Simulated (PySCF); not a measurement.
```xyz
15

C     1.7471    1.0524    2.2035
C     1.9168    0.5645    1.1166
Si    2.1358   -0.1927   -0.5717
O     0.6766   -0.5380   -1.1592
Si   -0.9233   -0.8037   -1.4359
B    -1.9204    0.0045    0.0609
O    -3.2736   -0.0327    0.0268
O    -1.3647    0.6058    1.1478
H     1.6122    1.4798    3.1565
H     2.8720   -1.4480   -0.4308
H     2.7395    0.8022   -1.4570
H    -1.0010   -2.2663   -1.5944
H    -1.1184   -0.2420   -2.7825
H    -3.6963    0.3769    0.7863
H    -0.4067    0.6451    1.2026
```

Geometry: GFN2-xTB.

These are results of PySCF, KT2/pcSseg-1, SCF density, in a chloroform solvent model, non-relativistic, not measurements.

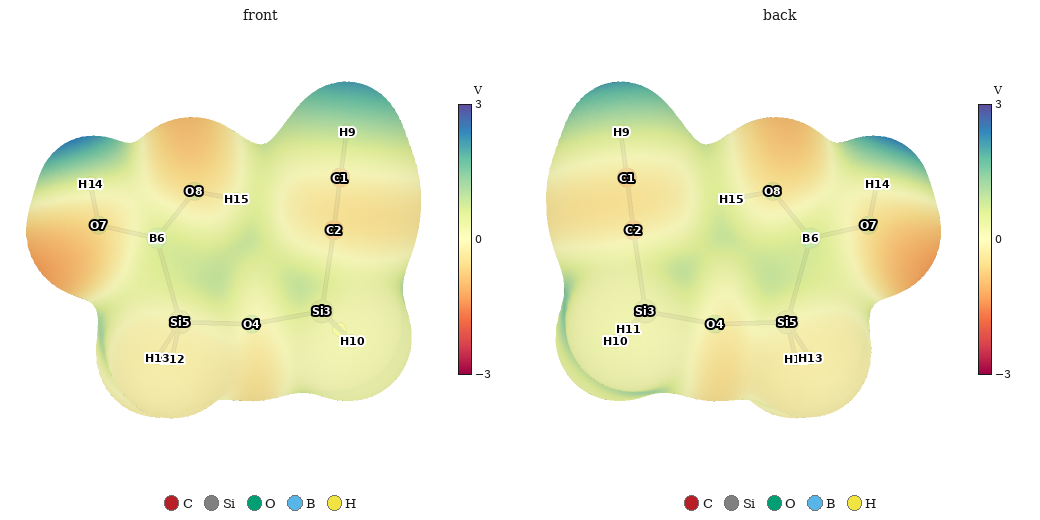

C2H7BO3Si2 (SMILES C#C[SiH2]O[SiH2]B(O)O). The molecular electrostatic potential painted on the density surface at 0.002 e/bohr³, seen from the front and from behind; the colour scale runs from red (negative) to blue (positive).

Q: Where is the surface potential most negative and most positive?

A: The most negative region (about −1.3 V) lies over O7, the most positive (about +2.3 V) over H14. O7 is a likely acceptor of a hydrogen bond.

Time and hardware: the KT2/pcSseg-1 NMR shielding run behind this (15 atoms in its input) took 32 s of wall time on one thread of Arm Neoverse V1, with a peak memory of 0.8 GiB. The host was shared, so the time is rough.
